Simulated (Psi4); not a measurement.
**Single-point calculation of AlF$_{4}$ (charge −1)**

- system: AlF$_{4}$, charge −1, multiplicity 3, SMILES [F][Al-]([F])([F])[F]
- method: wB97M-V/6-311+G**, UKS (Psi4 1.11)

The run did not end well. The geometry is that of the parent species in another charge or spin state. The geometry comes from this level: PBE0-D4/def2-TZVPD.

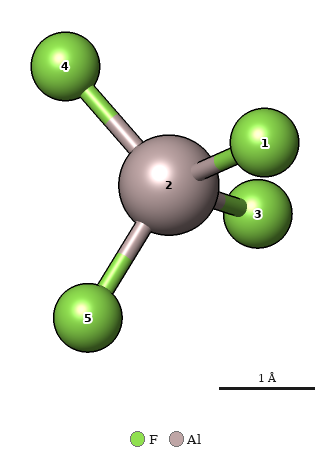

Figure 1. The input geometry (ball-and-stick view, seen at a tilt; atoms are numbered from 1 in the order of the input). Sticks mark near contacts. Bond lengths as drawn: Al–F 1.69 Å.

## Input file (run.py)
```python
import psi4

psi4.set_memory(2200000000)
psi4.set_num_threads(1)
psi4.set_output_file('psi4.out', False)

molecule = psi4.geometry("""
-1 3
F     -0.19180720    -0.55557948     3.13694537
Al     0.00000000     0.00000000     0.00000000
F     -2.53790219     1.69281666    -0.93768210
F      0.06519555    -2.77770843    -1.57036241
F      2.66432486     1.64047125    -0.62890085
units au
symmetry c1
no_reorient
no_com
""")

options = {'reference': 'uks', 'puream': True, 'e_convergence': 1e-09, 'd_convergence': 1e-06, 'scf_type': 'pk', 'dft_radial_points': 99, 'dft_spherical_points': 590, 'maxiter': 150, 'orbital_optimizer_package': 'ooo'}
psi4.set_options(options)

E = psi4.energy('wb97m-v/6-311+G**', molecule=molecule)
print('E =', round(E, 9))
```

Launch command:
```bash
python run.py
```

## What the program printed
```
Psi4 1.11 release

   => Loading Basis Set <=

    Name: 6-311+G**
    Role: ORBITAL
    Keyword: BASIS

         ---------------------------------------------------------
                                   SCF
                              UKS Reference
                        1 Threads,   2098 MiB Core
         ---------------------------------------------------------

  ==> Geometry <==

    Molecular point group: c1
    Full point group: C1

    Geometry (in Bohr), charge = -1, multiplicity = 3:

       Center              X                  Y                   Z               Mass
    ------------   -----------------  -----------------  -----------------  -----------------
         F           -0.191807200000    -0.555579480000     3.136945370000    18.998403162730
         AL           0.000000000000     0.000000000000     0.000000000000    26.981538530000
         F           -2.537902190000     1.692816660000    -0.937682100000    18.998403162730
         F            0.065195550000    -2.777708430000    -1.570362410000    18.998403162730
         F            2.664324860000     1.640471250000    -0.628900850000    18.998403162730

  Running in c1 symmetry.

  Rotational constants: A =      0.11666  B =      0.11666  C =      0.11666 [cm^-1]
  Rotational constants: A =   3497.37784  B =   3497.33105  C =   3497.28129 [MHz]
  Nuclear repulsion =  239.890506116722207

  Charge       = -1
  Multiplicity = 3
  Electrons    = 50
  Nalpha       = 26
  Nbeta        = 24

  ==> Algorithm <==

  SCF Algorithm Type is PK.
  DIIS enabled.
  MOM disabled.
  Fractional occupation disabled.
  Guess Type is SAD.
  Energy threshold   = 1.00e-09
  Density threshold  = 1.00e-06
  Integral threshold = 1.00e-12

  ==> Primary Basis <==

  Basis Set: 6-311+G**
    Blend: 6-311+G**
    Number of shells: 54
    Number of basis functions: 118
    Number of Cartesian functions: 123
    Spherical Harmonics?: true
    Max angular momentum: 2

  ==> DFT Potential <==

   => LibXC <=

    Version 7.1.2

   => Composite Functional: WB97M-V <=

    wB97M-V Hyb-GGA Exchange-Correlation Functional

    Deriv               =              1
    GGA                 =           TRUE
    Meta                =           TRUE

    Exchange Hybrid     =           TRUE
    MP2 Hybrid          =          FALSE

   => Exchange-Correlation Functionals <=

    1.0000   wB97M-V exchange-correlation functional

   => Exact (HF) Exchange <=

    0.8500            HF,LR [omega = 0.3000]
    0.1500               HF

   => LibXC Density Thresholds  <==

    XC_HYB_MGGA_XC_WB97M_V:  1.00E-13

   => VV10 Non-Local Parameters <=

    VV10 B              =     6.0000E+00
    VV10 C              =     1.0000E-02

   => Molecular Quadrature <=

    Radial Scheme          =       TREUTLER
    Pruning Scheme         =           NONE
    Nuclear Scheme         =       TREUTLER

    Blocking Scheme        =         OCTREE
    BS radius alpha        =              1
    Pruning alpha          =              1
    Radial Points          =             99
    Spherical Points       =            590
    Total Points           =         283634
    Total Blocks           =           2127
    Max Points             =            256
    Max Functions          =            108
    Weights Tolerance      =       1.00E-15

  ==> Integral Setup <==

  Using in-core PK algorithm.
   Calculation information:
      Number of atoms:                   5
      Number of AO shells:              54
      Number of primitives:            101
      Number of atomic orbitals:       123
      Number of basis functions:       118

      Integral cutoff                 1.00e-12
      Number of threads:                 1

  Performing in-core PK
  Using 73952193 doubles for integral storage.
  We computed 851345 shell quartets total.
  Whereas there are 1103355 unique shell quartets.

  Computing range-separated integrals for PK
  We computed 851345 wK shell quartets total.
  Whereas there are 1103355 wK unique shell quartets.

  ==> DiskJK: Disk-Based J/K Matrices <==

    J tasked:                  Yes
    K tasked:                  Yes
    wK tasked:                 Yes
    Omega:               3.000E-01
    Memory [MiB]:             1479
    Schwarz Cutoff:          1E-12

  Cached 5.6% of DFT collocation blocks in 0.089 [GiB].

  Minimum eigenvalue in the overlap matrix is 6.6835432385E-04.
  Reciprocal condition number of the overlap matrix is 1.0035048786E-04.
    Using symmetric orthogonalization.

  ==> Pre-Iterations <==

  SCF Guess: Superposition of Atomic Densities via on-the-fly atomic UHF (no occupation information).

   -------------------------
    Irrep   Nso     Nmo
   -------------------------
     A        118     118
   -------------------------
    Total     118     118
   -------------------------

  ==> Iterations <==

                        Total Energy        Delta E     RMS |[F,P]|

   @UKS iter SAD:  -640.65043357714433   -6.40650e+02   0.00000e+00
   @UKS iter   1:  -641.70507684297593   -6.41705e+02   6.09760e-03 ADIIS+DIIS
   @UKS iter   2:  -641.70507684297593    0.00000e+00   7.32953e-03 EDIIS+DIIS
   @UKS iter   3:  -641.89841706426034   -1.93340e-01   7.33546e-04 EDIIS+DIIS
   @UKS iter   4:  -641.90172391493786   -3.30685e-03   3.79741e-04 ADIIS+DIIS
   @UKS iter   5:  -641.90325944732751   -1.53553e-03   1.66682e-04 ADIIS+DIIS
   @UKS iter   6:  -641.90375298597485   -4.93539e-04   1.17390e-04 ADIIS+DIIS
   @UKS iter   7:  -641.90392594516231   -1.72959e-04   5.16338e-05 DIIS
   @UKS iter   8:  -641.90396539530491   -3.94501e-05   2.14836e-05 DIIS
   @UKS iter   9:  -641.90397933166321   -1.39364e-05   9.44917e-06 DIIS
[... 131 lines of further cycles ...]
   @UKS iter 141:  -641.90406165067736    0.00000e+00   5.20508e-06 DIIS
   @UKS iter 142:  -641.90406847179133   -6.82111e-06   9.88565e-06 DIIS
   @UKS iter 143:  -641.90408470883051   -1.62370e-05   2.06342e-05 DIIS
   @UKS iter 144:  -641.90408470883051    0.00000e+00   1.94859e-05 DIIS
   @UKS iter 145:  -641.90408470883051    0.00000e+00   1.84155e-05 DIIS
   @UKS iter 146:  -641.90408470883051    0.00000e+00   1.44777e-05 DIIS
   @UKS iter 147:  -641.90408470883051    0.00000e+00   2.88876e-06 DIIS
   @UKS iter 148:  -641.90408470883051    0.00000e+00   3.70467e-06 DIIS
   @UKS iter 149:  -641.90408470883051    0.00000e+00   3.67857e-06 DIIS
   @UKS iter 150:  -641.90408470883051    0.00000e+00   3.63634e-06 DIIS
```

## Standard output
```
0 = |0.000000e+00| < 1.000000e-09 && 3.627092e-06 < 1.000000e-06
RuntimeError:
Fatal Error: SCF did not converge and FAIL_ON_MAXITER is set to true.
```

## What the run reported

| quantity | value |
| --- | --- |
| outcome | not converged |
| hardware | 1 thread of Intel Xeon (Sapphire Rapids), 32 GiB of memory available, shared host |
| wall time | 16 min |
| peak memory | 0.86 GiB |

The run did not converge: “Fatal Error: SCF did not converge and FAIL_ON_MAXITER is set to true.” Its last values are not results.
